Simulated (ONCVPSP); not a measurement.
# An ONCV potential for P, from input to tests

Task: generate the file, and judge it by its errors in other configurations, its logarithmic derivatives, its ghosts and its cutoff.

Program: ONCVPSP 4.0.1.1 (patched build). Reference atom: PBE, scalar-relativistic, spherical and spin-unpolarised. All values are calculated.

### 1 The design

Typed settings, in words:

```json
{
 "element": "phosphorus (P, Z = 15)",
 "type": "optimised norm-conserving Vanderbilt (ONCV)",
 "frozen core": "[Ne]",
 "valence charge": "5",
 "reference configuration": "3s2 3p3",
 "partial waves": "3s: rc 1.35 bohr, ncon 3, nbas 8, qcut 3.8 1/bohr, 1 projector; 3p: rc 1.85 bohr, ncon 3, nbas 7, qcut 5 1/bohr, 2 projectors, debl 3.3 Ha; d scattering state at 0.21 Ha: rc 1.60 bohr, ncon 3, nbas 8, qcut 5.6 1/bohr, 1 projector",
 "local potential": "polynomial inside 1.15 bohr (lpopt 5, dvloc0 -1 Ha)",
 "core correction": "polynomial model core, fcfact 0.65"
}
```

The nodes and maxima of the atom's own shells, from an earlier all-electron run, set the scale for the radii.

All-electron outer shells of the reference configuration (PBE, scalar-relativistic, ld1.x):

```json
{"shell": "2s", "level (eV)": "-173.99", "outermost node (bohr)": "0.14", "outermost maximum (bohr)": "0.42"}
{"shell": "2p", "level (eV)": "-124.49", "outermost node (bohr)": "–", "outermost maximum (bohr)": "0.36"}
{"shell": "3s", "level (eV)": "-13.97", "outermost node (bohr)": "0.65", "outermost maximum (bohr)": "1.58"}
{"shell": "3p", "level (eV)": "-5.51", "outermost node (bohr)": "0.64", "outermost maximum (bohr)": "1.83"}
```

### 2 Generation

P.dat

```
# ATOM AND REFERENCE CONFIGURATION
# atsym  z   nc   nv     iexc    psfile
  P 15.00    3    2        4      upf
#
#   n    l    f
    1    0    2.00
    2    0    2.00
    2    1    6.00
    3    0    2.00
    3    1    3.00
#
# PSEUDOPOTENTIAL AND OPTIMIZATION
# lmax
    2
#
#   l,   rc,      ep,       ncon, nbas, qcut
    0    1.35    0.00    3    8    3.80
    1    1.85    0.00    3    7    5.00
    2    1.60    0.21    3    8    5.60
#
# LOCAL POTENTIAL
# lloc, lpopt,  rc(5),   dvloc0
    4    5    1.15   -1.00
#
# VANDERBILT-KLEINMAN-BYLANDER PROJECTORs
# l, nproj, debl
    0    1    3.90
    1    2    3.30
    2    1    1.60
#
# MODEL CORE CHARGE
# icmod, fcfact, rcfact
    1    0.65    0.00
#
# LOG DERIVATIVE ANALYSIS
# epsh1, epsh2, depsh
   -2.00    5.00    0.02
#
# OUTPUT GRID
# rlmax, drl
    6.00    0.01
#
# TEST CONFIGURATIONS
# ncnf
    4
# nvcnf
#   n    l    f
    2
    3    0    2.00
    3    1    2.00
#
    2
    3    0    2.00
    3    1    1.00
#
    2
    3    0    2.00
    3    1    0.00
#
    2
    3    0    1.00
    3    1    3.00
#
```

Launch:

```bash
oncvpsp.x < P.dat > P.out
```

What the program wrote to P.out (without the consistency checks and plot data):

```text
ONCVPSP  (Optimized Norm-Conservinng Vanderbilt PSeudopotential)
scalar-relativistic version 4.0.1.1, modified

#   n    l    f        energy (Ha)
    1    0    2.00    -7.6591891E+01
    2    0    2.00    -6.3940627E+00
    2    1    6.00    -4.5750485E+00
    3    0    2.00    -5.1336413E-01
    3    1    3.00    -2.0237180E-01

Reference configufation results
  iterations    26
  all-electron total energy (Ha)   -3.41902143D+02

Begin loop to  construct optimized pseudo wave functions
and semi-local pseudopoentials for all angular momenta

Calculating optimized projector #   1

 for l=   0

    Fraction of norm inside rc  0.229282
    Optimizing pswf for qcut=   3.80 a_B^-1,  ecut=   7.24 Ha
    Residual kinetic energy error=  5.68D-03 Ha

    Energy error per electron        Cutoff
         Ha          eV             Ha
         0.01000     0.27211        6.35
         0.00100     0.02721       18.51
         0.00010     0.00272       93.33
         0.00001     0.00027      141.30

   Wellstate for l =  1  n =  5
     eigenvalue =   3.0976
     asymptotic potential =   3.5976
     half-point radius =  3.2298

Calculating optimized projector #   1

 for l=   1

    Fraction of norm inside rc  0.351202
    Optimizing pswf for qcut=   5.00 a_B^-1,  ecut=  12.50 Ha
    Residual kinetic energy error=  1.18D-05 Ha

    Energy error per electron        Cutoff
         Ha          eV             Ha
         0.01000     0.27211        2.97
         0.00100     0.02721        4.32
         0.00010     0.00272        9.05
         0.00001     0.00027       13.46

Calculating optimized projector #   2

 for l=   1

    Fraction of norm inside rc  0.145771
    Optimizing pswf for qcut=   5.00 a_B^-1,  ecut=  12.50 Ha
    Residual kinetic energy error=  2.08D-04 Ha

    Energy error per electron        Cutoff
         Ha          eV             Ha
         0.01000     0.27211        7.18
         0.00100     0.02721       10.91
         0.00010     0.00272       13.86
         0.00001     0.00027       54.20

   Wellstate for l =  2  n =  3
     eigenvalue =   0.2100
     asymptotic potential =   0.7100
     half-point radius =  5.6710

Calculating optimized projector #   1

 for l=   2

    Fraction of norm inside rc  0.103782
    Optimizing pswf for qcut=   5.60 a_B^-1,  ecut=  15.67 Ha
    Residual kinetic energy error=  3.07D-04 Ha

    Energy error per electron        Cutoff
         Ha          eV             Ha
         0.01000     0.27211        8.18
         0.00100     0.02721       13.20
         0.00010     0.00272       29.34
         0.00001     0.00027      103.47

Construct Vanderbilt / Kleinmman-Bylander projectors

B matrix Hermiticity error, ll=   1
   1   2   -1.3322E-04

  Orthonormal projector coefficients  6.1761E+00  5.6552E-01

Model core correction analysis
  based on d2Exc/dn_idn_j

d2excae - all-electron derivatives

   -2.488695D-02   -1.518406D-02
   -1.623497D-02   -1.010369D-02

d2excps - pseudofunction derivatives with no core correction

   -2.727518D-02   -1.658163D-02
   -1.763358D-02   -1.086737D-02

rms 2nd derivative error    1.596573E-03

Polynomial model core charge

d2excps - pseudofunction derivatives with core correction

   -2.512241D-02   -1.543123D-02
   -1.648193D-02   -1.024555D-02

rms 2nd derivative error    2.222894E-04

Pseudoatom total energy   -6.448332

Diagnostic tests using Vanderbilt-Kleinman-Bylander pseudopotentials
  1 or more projectors used as specified by nproj input data

   l    rcore       rmatch      e in        delta e   norm test  slope test

   0   1.3542428   1.3953606  -0.5133641   0.0000548   1.0000804   0.9996407

   1   1.8594715   1.9159291  -0.2023718   0.0000077   1.0000271   1.0004149
   1   1.8594715   1.9159291   3.0976282   0.0000678   1.0001449   1.0001449

   2   1.6011794   1.6497947   0.2100000  -0.0002969   0.9999963   0.9999963

 Testing for bound ghosts
   n   l    E NL Schr. Eq   E Basis Diag.   E Cutoff

       0                       -0.894270    101.35  WARNING - GHOST(-)
   1   0       -0.513309       -0.491184    101.35

   2   1       -0.202364       -0.192994     63.88

 Testing for highly-localized positive-energy ghosts
       l    <radius>/rc     E Basis Diag.   E Cutoff

       2        0.839157       73.170914     99.76  WARNING - GHOST(+)

       2        0.668066      107.773195     99.76  WARNING - GHOST(+)

Test configuration 0

   n   l     f        eae           eps        diff
   1   0  2.0000  -76.59189075
   2   0  2.0000   -6.39406272
   2   1  6.0000   -4.57504848
   3   0  2.0000   -0.51336413   -0.51330930    5.48D-05
   3   1  3.0000   -0.20237180   -0.20236411    7.69D-06

    Total energies and differences
      AE_ref= -3.41902143D+02  AE_tst= -3.41902143D+02  dif=  0.00D+00
      PS_ref= -6.44833167D+00  PS_tst= -6.44833167D+00  dif=  1.78D-15
      PSP excitation error= -1.78D-15

Test configuration 1

   n   l     f        eae           eps        diff
   1   0  2.0000  -76.99054902
   2   0  2.0000   -6.78485345
   2   1  6.0000   -4.96658816
   3   0  2.0000   -0.85579034   -0.85633543   -5.45D-04
   3   1  2.0000   -0.52239719   -0.52284707   -4.50D-04

    Total energies and differences
      AE_ref= -3.41902143D+02  AE_tst= -3.41544589D+02  dif=  3.58D-01
      PS_ref= -6.44833167D+00  PS_tst= -6.09058546D+00  dif=  3.58D-01
      PSP excitation error= -1.93D-04

Test configuration 2

   n   l     f        eae           eps        diff
   1   0  2.0000  -77.48150135
   2   0  2.0000   -7.25895834
   2   1  6.0000   -5.44219278
   3   0  2.0000   -1.24787342   -1.24911002   -1.24D-03
   3   1  1.0000   -0.89209700   -0.89359288   -1.50D-03

    Total energies and differences
      AE_ref= -3.41902143D+02  AE_tst= -3.40840950D+02  dif=  1.06D+00
      PS_ref= -6.44833167D+00  PS_tst= -5.38598160D+00  dif=  1.06D+00
      PSP excitation error= -1.16D-03

Test configuration 3

psatom: WARNING lschvkbb convergence error n,l,iter=   1   0  39
ea(ii),et,emin,emax -1.293986E+00 -1.319787E+00 -1.319787E+00 -1.319787E+00
run_config: WARNING for fully non-local PS atom, stg. 1
 WARNING no output for configuration 4

Test configuration 4

   n   l     f        eae           eps        diff
   1   0  2.0000  -77.04632613
   2   0  2.0000   -6.83943225
   2   1  6.0000   -5.02065518
   3   0  1.0000   -0.88118621   -0.88130192   -1.16D-04
   3   1  3.0000   -0.54429044   -0.54454132   -2.51D-04

    Total energies and differences
      AE_ref= -3.41902143D+02  AE_tst= -3.41209421D+02  dif=  6.93D-01
      PS_ref= -6.44833167D+00  PS_tst= -5.75541034D+00  dif=  6.93D-01
      PSP excitation error= -2.00D-04
```

It took 2.3 s on 1 thread of Neoverse-V2, shared host.

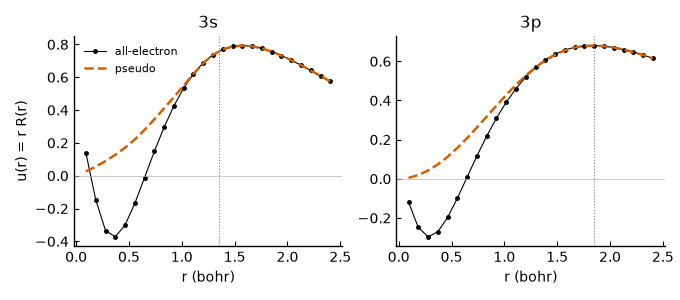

Bound waves of the atom and their pseudo partners (3s, 3p), with the matching radii dotted. The curves join 26 sampled radii.

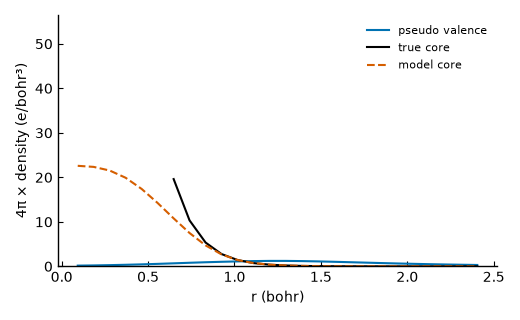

Valence density, true core and model core. The true core is left out near the nucleus, where the program caps it.

### 3 Transferability, from the output's test configurations

1 test gave no usable energy difference (3s2 3p0).

Excitation and ionisation energies from 3s2 3p3, with the error of the potential.

| valence configuration | charge | ΔE all-electron (eV) | error AE − PS (meV) |
| --- | --- | --- | --- |
| 3s2 3p2 | +1 | 9.730 | -5.3 |
| 3s2 3p1 | +2 | 28.876 | -32 |
| 3s1 3p3 | +1 | 18.850 | -5.4 |

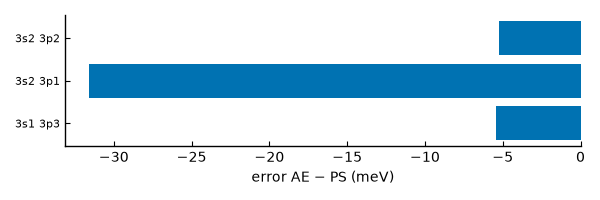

Error of the potential in each test configuration.

### 4 Does it scatter like the atom?

Taken from the files of the generation run. The phase is arctan(r·R′/R) of the radial function R, unwrapped, with energies in Ha. A pole is an energy at which the radial function vanishes at the test radius. The pseudo phase is shifted by a multiple of π to meet the all-electron one at the reference energy. Levels narrower than the energy grid can be missing from the poles. The last column is the largest difference on the grid between −0.5 and +0.5 Ha.

| channel | radius (bohr) | reference (Ha) | poles AE | poles PS | window around the reference with phases within 0.05 rad (Ha) | largest difference near zero (rad) |
| --- | --- | --- | --- | --- | --- | --- |
| s | 1.37 | -0.51 | 4.25 | -0.89, 4.42 | above -0.8 | 0.020 |
| p | 1.88 | -0.20 | 1.44 | 1.44 | the whole range | 0.000 |
| d | 1.62 | 0.21 | 2.62 | 2.81 | below 3.3 | 0.002 |

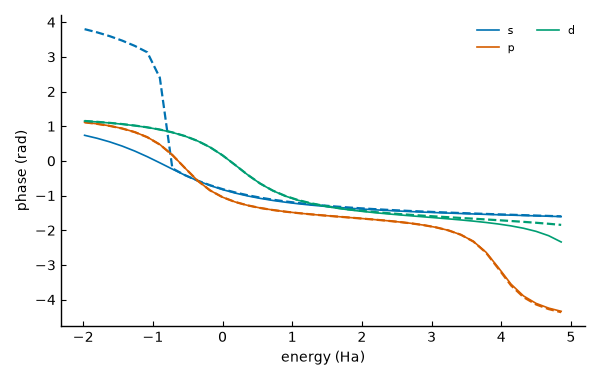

All-electron (solid) and pseudo (dashed) phases against energy.

### 5 Plane-wave cutoff and ghosts

From the same output: the cutoffs (Ha) at which the residual kinetic energy of the hardest occupied pseudo-wave falls to 1 and 0.1 mHa per electron are 19 Ha and 93 Ha.

The program's own ghost test: GHOST(-) flagged for s at -24.3 eV; GHOST(+) flagged for d at 1991.1 eV, d at 2932.7 eV.

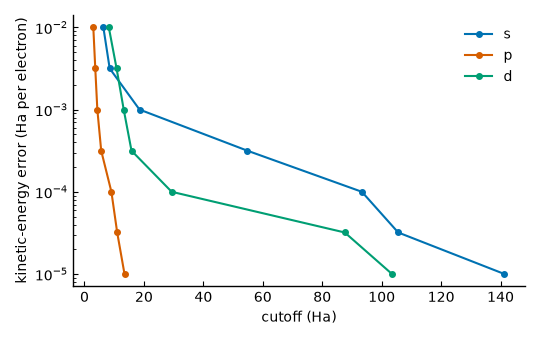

Convergence profile of the first projector's wave in each channel.

### 6 Summary of results

| quantity | value |
| --- | --- |
| cutoffs for 1 and 0.1 mHa per electron, occupied waves | 19 Ha and 93 Ha |
| bound ghosts | s at -24.33 eV |
| GHOST(+) flags | d at 1991 eV (1 near or above the test basis's cutoff) |
| largest test error (AE − PS) | -32 meV, for 3s2 3p1 (1 test unsolved) |
| largest phase difference near zero energy, channels read | 0.020 rad |
| rms error of d²Exc/dn², without and with the model core | 1.60 and 0.22 mHa |

What this shows: A bound ghost (s) makes it unfit for use: electrons can fall into a state that the atom doesn't have. The worst unpolarised test, 3s2 3p1, is off by 32 meV on 28.9 eV; by total energies transferability rates as fair where solved. Of the tests 1 gave no usable energy difference, which is a warning in itself. It counts as of middling hardness, with 19 Ha needed at the looser tolerance. The tighter tolerance needs 93 Ha, and converged work needs a cutoff nearer that. At the looser tolerance the 3s wave is the slowest; 3p needs 4 Ha. Near zero energy the phases of the channels with partial waves agree within 0.020 rad. The pseudo curves have a pole with no partner nearby in the atom's: s at -0.89 Ha. The program also flags highly localised states, GHOST(+) (d). All of this concerns the isolated atom, not yet a solid.
